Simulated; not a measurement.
# puckered SnS bilayer, AA: dipole of the cell against applied field, fitted and tested on a withheld row

System: puckered SnS bilayer, AA, 4 Sn and 4 S in the cell. Cell as run: a = 4.156, b = 4.061, c = 26.926 Å, angles 90.0, 90.0, 90.0°, 8 atoms. From the study “Puckered SnS bilayer (AA) in a perpendicular field”.

Method: plane-wave DFT, PBE-D3(BJ), built-in PAW; response to a field along the normal, atoms held. The program's warnings: xc potential rough in thin density. Semilocal functionals give gaps that are too small, and excitons are not included. Spin-orbit coupling is left out, which matters for the bands of elements this heavy.

Computed values, one withheld:

```
applied field (V/Å)  dipole of the cell (e·Å)
               -0.4                   -0.4072
               -0.3                   -0.3052
               -0.2                   -0.2034
               -0.1                   -0.1017
              -0.05                   -0.0508
                  0                    0.0000
               0.05                    0.0508
                0.1                    0.1017
                0.2                    0.2034
                0.3                         ?
                0.4                    0.4072
```

**Question.** Choose a law, fit it, and give the withheld dipole of the cell (applied field = 0.3 V/Å).

**Law.** In a weak field the induced dipole is proportional to the field, so the points should lie on a straight line whose intercept is the permanent dipole. In symbols, p = c0 + c1 F, with dipole of the cell in e·Å.

**Fit.** Least squares on 10 rows: the means are -0.03 for F and -0.03052 for the value; the sums about the means are Sxx = 0.506 and Sxy = 0.514944. So c1 = Sxy/Sxx = 1.01768 and c0 = -0.03052 − c1 × (-0.03) = 1.0277e-5.

```
applied field (V/Å)  computed       fit  computed − fit
               -0.4   -0.4072  -0.40706        -0.00014
               -0.3   -0.3052  -0.30529         0.00009
               -0.2   -0.2034  -0.20353         0.00013
               -0.1   -0.1017  -0.10176         0.00006
              -0.05   -0.0508  -0.05087         0.00007
                  0    0.0000   0.00001        -0.00001
               0.05    0.0508   0.05089        -0.00009
                0.1    0.1017   0.10178        -0.00008
                0.2    0.2034   0.20355        -0.00015
                0.4    0.4072   0.40708         0.00012
```

The slope, 1.02 e Å²/V, is the response of the cell; times 14.40 eV Å it is a polarisability volume α of 14.7 Å³. Over the cell's area of 16.88 Å², 4πα/A = 10.9 Å, which in a slab model is d (1 − 1/ε).

**Prediction.** At applied field = 0.3 V/Å the law predicts 0.30531 e·Å. The computed value is 0.3052 e·Å, 0.00011 below the prediction (under 0.1 % of it). The row lies between fitted rows, so this is an interpolation. The miss is about equal to the rms residual of the fit, 0.00010.

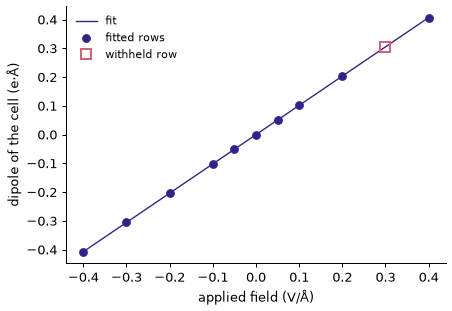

The rows, the fitted law and the withheld row.

Wall times in the study that this comes from, which may hold more runs than are used here (PBE-D3(BJ), SnS, 8 atoms, k-mesh 10×12×1, cutoff 420 eV), all on 4 threads of Arm Neoverse V1, shared host:

| run | runs | wall time |
| --- | --- | --- |
| SCF, bands and DOS | 1 | 57 s |
| SCF and bands | 10 | 59 to 63 s each |

[Logs are printed without paths, hosts, clocks, repeated set-up lines and the standing remarks that a program may print on its own settings, such as how far it seeks lower states.]

[Hosts, paths, dates, database ids (printed as entryN), source tags and the programs' standing remarks are cut or masked in the printed files.]

[Maps of the electrostatic potential energy from the program leave out the sawtooth potential of an applied field or a dipole correction, so their vacuum need not be flat; planar profiles and work functions include it.]
